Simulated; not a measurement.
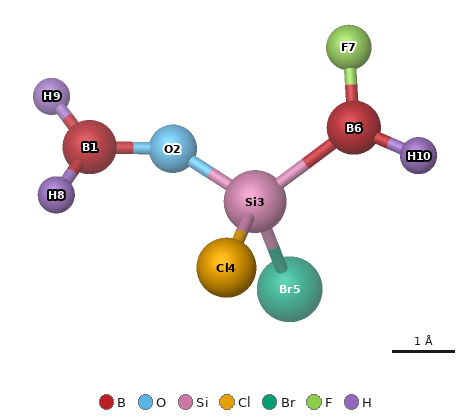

**Figure 1.** The starting structure (ball-and-stick view, seen on its broad side; atoms are numbered from 1 in the order of the input).

B2SiH3BrClOF: nudged elastic band

B2SiH3BrClOF, computed with RKS B3LYP-D4/def2-SVP.

One setting was made poor on purpose. It belongs to a series of runs on one base structure; here: band between the two ends. Figures and captions count atoms from 1; the log counts them from 0 in places.

The program's output
```
Engine: dft, aarch64-unknown-linux-gnu
Functional definition: B3LYP
  parameter a0 = 0.2
  parameter ax = 0.72
  parameter ac = 0.81
  exchange = (1 - a0 - ax)*slater_x + ax*b88_x + a0*exact_x
  correlation = (1 - ac)*vwn_rpa_c + ac*lyp_c
1442 factors; integrals over basis functions are off by at most 3.6e-4 eV
mean field evaluation 1: about -96594.9425 eV, gradient 5.1e1 eV
mean field evaluation 2: about -96583.5123 eV, gradient 9.4e1 eV
mean field evaluation 4: about -96599.5774 eV, gradient 4.2e0 eV
mean field evaluation 8: about -96599.6459 eV, gradient 9.1e-2 eV
mean field evaluation 16: about -96599.6459 eV, gradient 2.5e-5 eV
mean field -96599.64589303 eV, -3549.9715089771 hartree, gradient 2.5e-5 eV, S^2 0.000000; 0 other end points of the search recorded, 0 dependent functions left out
the calculation of the forces begins
reference -96599.64619601 eV, -3549.9715201115 hartree; 48, 48 occupied and 91, 91 virtual orbitals, 1442 factors
1442 factors; integrals over basis functions are off by at most 3.6e-4 eV
mean field evaluation 32: about -96599.6450 eV, gradient 2.5e-5 eV
mean field -96599.64496069 eV, -3549.9714747144 hartree, gradient 2.5e-5 eV, S^2 0.000000; 0 other end points of the search recorded, 0 dependent functions left out
[... from here on the field's lines of each further geometry are left out, up to the last ...]
NEB iter   1: max|band force component| = 5.895e-1 eV/Å  barrier→ = 0.1452 eV  barrier← = 0.1435 eV  Δτ_max = 0.0598 Å  (110 SCF iters)
NEB iter   2: max|band force component| = 3.055e-1 eV/Å  barrier→ = 0.1222 eV  barrier← = 0.1205 eV  Δτ_max = 0.1441 Å  (63 SCF iters)
NEB iter   3: max|band force component| = 8.487e-1 eV/Å  barrier→ = 0.1679 eV  barrier← = 0.1662 eV  Δτ_max = 0.0723 Å  (61 SCF iters)
NEB iter   4: max|band force component| = 2.424e-1 eV/Å  barrier→ = 0.1129 eV  barrier← = 0.1112 eV  Δτ_max = 0.0611 Å  (60 SCF iters)
NEB iter   5: max|band force component| = 1.885e-1 eV/Å  barrier→ = 0.1069 eV  barrier← = 0.1052 eV  Δτ_max = 0.1375 Å  (62 SCF iters)
NEB iter   6: max|band force component| = 2.793e-1 eV/Å  barrier→ = 0.0916 eV  barrier← = 0.0899 eV  Δτ_max = 0.0688 Å  (59 SCF iters)
NEB iter   7: max|band force component| = 2.653e-1 eV/Å  barrier→ = 0.0885 eV  barrier← = 0.0868 eV  Δτ_max = 0.0680 Å  (63 SCF iters)
NEB iter   8: max|band force component| = 1.759e-1 eV/Å  barrier→ = 0.0838 eV  barrier← = 0.0821 eV  Δτ_max = 0.0683 Å  (62 SCF iters)
NEB iter   9: max|band force component| = 1.171e-1 eV/Å  barrier→ = 0.0809 eV  barrier← = 0.0792 eV  Δτ_max = 0.0688 Å  (61 SCF iters)
NEB iter  10: max|band force component| = 2.725e-1 eV/Å  barrier→ = 0.0831 eV  barrier← = 0.0814 eV  Δτ_max = 0.0342 Å  (62 SCF iters)
NEB iter  11: max|band force component| = 2.088e-1 eV/Å  barrier→ = 0.0822 eV  barrier← = 0.0805 eV  Δτ_max = 0.0171 Å  (64 SCF iters)
NEB iter  12: max|band force component| = 1.223e-1 eV/Å  barrier→ = 0.0778 eV  barrier← = 0.0761 eV  Δτ_max = 0.0171 Å  (64 SCF iters)
NEB iter  13: max|band force component| = 7.989e-2 eV/Å  barrier→ = 0.0761 eV  barrier← = 0.0744 eV  Δτ_max = 0.0171 Å  (58 SCF iters)
the calculation of the forces begins
reference -96599.64056151 eV, -3549.9713130475 hartree; 48, 48 occupied and 91, 91 virtual orbitals, 1442 factors
1442 factors; integrals over basis functions are off by at most 4.3e-4 eV
mean field -96599.57958278 eV, -3549.9690721205 hartree, gradient 7.2e-6 eV, S^2 0.000000; 1 other end points of the search recorded, 0 dependent functions left out
the calculation of the forces begins
reference -96599.57988975 eV, -3549.9690834013 hartree; 48, 48 occupied and 91, 91 virtual orbitals, 1442 factors
NEB iter  14: max|band force component| = 3.859e-2 eV/Å  barrier→ = 0.0747 eV  barrier← = 0.0730 eV  Δτ_max = 0.0000 Å  (122 SCF iters)
```

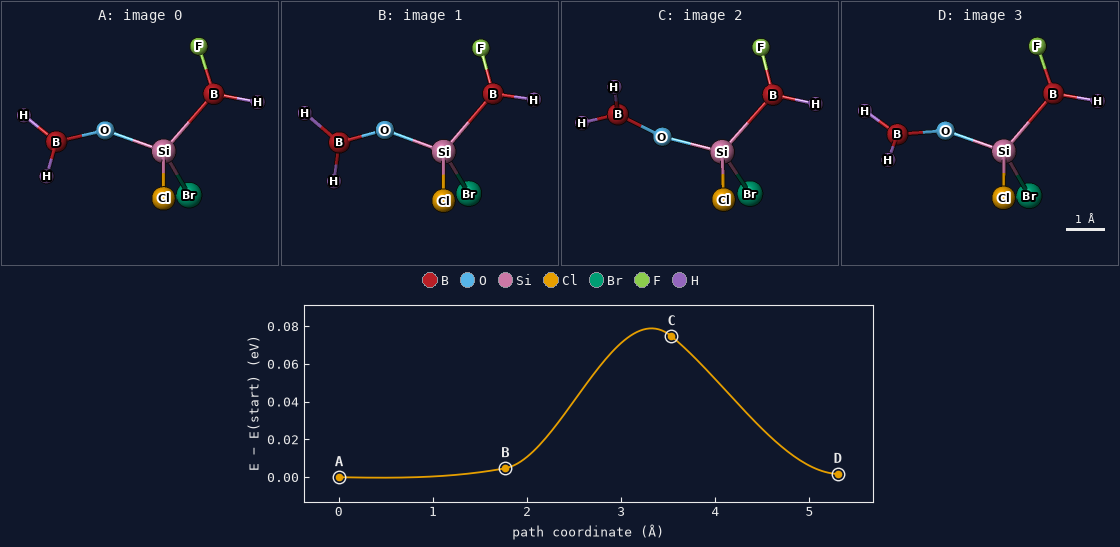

**Figure 2.** Images of the last band (counted from 0; ball-and-stick, seen at a tilt) above the energy along the path; the line is a cubic interpolation that uses the forces. The highest image is number 2, 0.075 eV above the start and 0.073 eV above the end; the end lies 0.002 eV above the start. The path is 5.30 Å long. The band converged in 14 iterations.

```
Total energy: -96600.10370438 eV, -3549.9883332340 hartree
Atom 0 at    -2.074239     0.747619     0.353235 Å, force    -0.010274     0.001495    -0.025705 eV/Å
Atom 1 at    -1.068775     0.183016    -0.353186 Å, force     0.029375    -0.001876     0.000539 eV/Å
Atom 2 at     0.349711    -0.651089    -0.492153 Å, force    -0.026377     0.012000    -0.023032 eV/Å
Atom 3 at     0.018513    -2.577618     0.187131 Å, force    -0.003857    -0.003101     0.011797 eV/Å
Atom 4 at     0.852397    -0.702016    -2.671944 Å, force     0.010814    -0.018824     0.002077 eV/Å
Atom 5 at     2.002783     0.124946     0.388042 Å, force     0.002059    -0.011464    -0.021714 eV/Å
Atom 6 at     2.014422     1.352573     0.866874 Å, force    -0.042085     0.009060     0.013036 eV/Å
Atom 7 at    -3.017083     1.177324    -0.268459 Å, force     0.000330     0.027661     0.034279 eV/Å
Atom 8 at    -2.019020     0.814111     1.561203 Å, force     0.039935    -0.027719    -0.008639 eV/Å
Atom 9 at     3.024292    -0.520066     0.432257 Å, force     0.000081     0.012767     0.017361 eV/Å
Dipole moment:     0.171427     0.050202     0.158440 e Å
this run last wrote the band of iteration 14 to [file]
```

The last band as extended XYZ (Å, eV, eV/Å)
```
10
Properties=species:S:1:pos:R:3:forces:R:3 image=0 energy=-96600.17809
B    -2.0526    0.8120    0.4523    0.0124  -0.0051  -0.0033
O    -0.7344    0.7150    0.1451   -0.0059   0.0029  -0.0001
Si    0.3456   -0.3514   -0.5346    0.0010   0.0028   0.0013
Cl   -0.4525   -2.2658   -0.5283   -0.0006  -0.0006  -0.0004
Br    0.6988    0.2996   -2.6425   -0.0008  -0.0014   0.0036
B     2.1327   -0.3573    0.4213   -0.0039   0.0001  -0.0040
F     2.3456    0.4543    1.4365   -0.0004   0.0031   0.0038
H    -2.7944   -0.1205    0.2488   -0.0019   0.0022   0.0005
H    -2.4347    1.8510    0.9328   -0.0014  -0.0010   0.0004
H     3.0290   -1.0881    0.0716    0.0017  -0.0029  -0.0017
10
Properties=species:S:1:pos:R:3:forces:R:3 image=1 energy=-96600.17334
B    -2.0876    0.7840    0.3507   -0.0126   0.0029   0.0012
O    -0.8237    0.3092    0.4725    0.0207  -0.0023   0.0077
Si    0.3360   -0.5603   -0.3407   -0.0132   0.0073   0.0103
Cl   -0.1013   -2.5679   -0.0997    0.0040  -0.0049   0.0045
Br    0.3110   -0.0538   -2.5231   -0.0114   0.0038   0.0031
B     2.1889   -0.1214    0.3529   -0.0030  -0.0119   0.0152
F     2.3866    1.0291    0.9640    0.0085  -0.0022   0.0001
H    -2.7048    0.6335   -0.6779    0.0169  -0.0011  -0.0156
H    -2.5550    1.3556    1.3056   -0.0153   0.0017  -0.0049
H     3.1331   -0.8592    0.1986    0.0057   0.0067  -0.0217
10
Properties=species:S:1:pos:R:3:forces:R:3 image=2 energy=-96600.10340
B    -2.0742    0.7476    0.3532   -0.0103   0.0015  -0.0257
O    -1.0688    0.1830   -0.3532    0.0294  -0.0019   0.0005
Si    0.3497   -0.6511   -0.4922   -0.0264   0.0120  -0.0230
Cl    0.0185   -2.5776    0.1871   -0.0039  -0.0031   0.0118
Br    0.8524   -0.7020   -2.6719    0.0108  -0.0188   0.0021
B     2.0028    0.1249    0.3880    0.0021  -0.0115  -0.0217
F     2.0144    1.3526    0.8669   -0.0421   0.0091   0.0130
H    -3.0171    1.1773   -0.2685    0.0003   0.0277   0.0343
H    -2.0190    0.8141    1.5612    0.0399  -0.0277  -0.0086
H     3.0243   -0.5201    0.4323    0.0001   0.0128   0.0174
10
Properties=species:S:1:pos:R:3:forces:R:3 image=3 energy=-96600.17639
B    -2.0255    0.7895    0.4772    0.0109  -0.0031   0.0054
O    -0.7798    0.7187   -0.0541   -0.0125   0.0044   0.0055
Si    0.3353   -0.3910   -0.5910    0.0079   0.0019   0.0090
Cl   -0.4143   -2.3133   -0.3746    0.0007   0.0029  -0.0039
Br    0.6964    0.0292   -2.7527   -0.0033  -0.0043   0.0007
B     2.0999   -0.2432    0.3956    0.0075   0.0068   0.0120
F     2.2449    0.6492    1.3544   -0.0024  -0.0069  -0.0105
H    -2.4572    1.8861    0.7382    0.0014  -0.0052  -0.0057
H    -2.6557   -0.2217    0.6822   -0.0058   0.0038  -0.0068
H     3.0391   -0.9546    0.1278   -0.0043  -0.0003  -0.0056
```

The run was set up as follows.

Input file
```yaml
crystal:
  periodic: [false, false, false]
  atoms:
    - { symbol: B, position_ang: [-2.052566, 0.811998, 0.452278] }
    - { symbol: O, position_ang: [-0.734443, 0.715018, 0.145105] }
    - { symbol: Si, position_ang: [0.345618, -0.351359, -0.534559] }
    - { symbol: Cl, position_ang: [-0.45254, -2.265836, -0.528265] }
    - { symbol: Br, position_ang: [0.698844, 0.299615, -2.642492] }
    - { symbol: B, position_ang: [2.132729, -0.357288, 0.421302] }
    - { symbol: F, position_ang: [2.345571, 0.454253, 1.436468] }
    - { symbol: H, position_ang: [-2.794433, -0.120522, 0.248751] }
    - { symbol: H, position_ang: [-2.434744, 1.850988, 0.932782] }
    - { symbol: H, position_ang: [3.028965, -1.088067, 0.07163] }
basis:
  gaussian: { orbitals: def2-SVP }
hamiltonian:
  xc: b3lyp
  dispersion: d4
neb:
  order_check: false
  images: 2
  f_tol: 0.05
  max_iterations: 60
  initial_path: idpp
  climbing: false
  final_atoms:
    - { symbol: B, position_ang: [-2.01592323, 0.81561945, 0.47363614] }
    - { symbol: O, position_ang: [-0.75998908, 0.74096478, -0.03229752] }
    - { symbol: Si, position_ang: [0.33966158, -0.36699379, -0.60367223] }
    - { symbol: Cl, position_ang: [-0.46259305, -2.27783674, -0.50948683] }
    - { symbol: Br, position_ang: [0.76297032, 0.15976085, -2.73043525] }
    - { symbol: B, position_ang: [2.083201, -0.31895374, 0.42926595] }
    - { symbol: F, position_ang: [2.22730821, 0.51629564, 1.43842643] }
    - { symbol: H, position_ang: [-2.42628716, 1.9075222, 0.78433379] }
    - { symbol: H, position_ang: [-2.67585552, -0.1883354, 0.60886372] }
    - { symbol: H, position_ang: [3.01050793, -1.03924325, 0.1443658] }
```

Launched with:
```bash
dft run input.yaml --threads 2 --pin off --max-ram 3072MiB --backend cpu --events-out ev --progress --plain --runs-dir out
```

Key numbers

| quantity | value |
| --- | --- |
| outcome | converged |
| highest image above the start | 0.075 eV |
| highest image above the end | 0.073 eV |
| hardware | 2 threads of Arm Neoverse V1, 24 GiB of memory available, shared host |
| wall time | 2.9 min (CPU time 5.7 min) |
| peak memory | 0.42 GiB |

Remarks

A deliberately poor setting: few images. Whether the highest image is a saddle point, and of what order, was not checked.
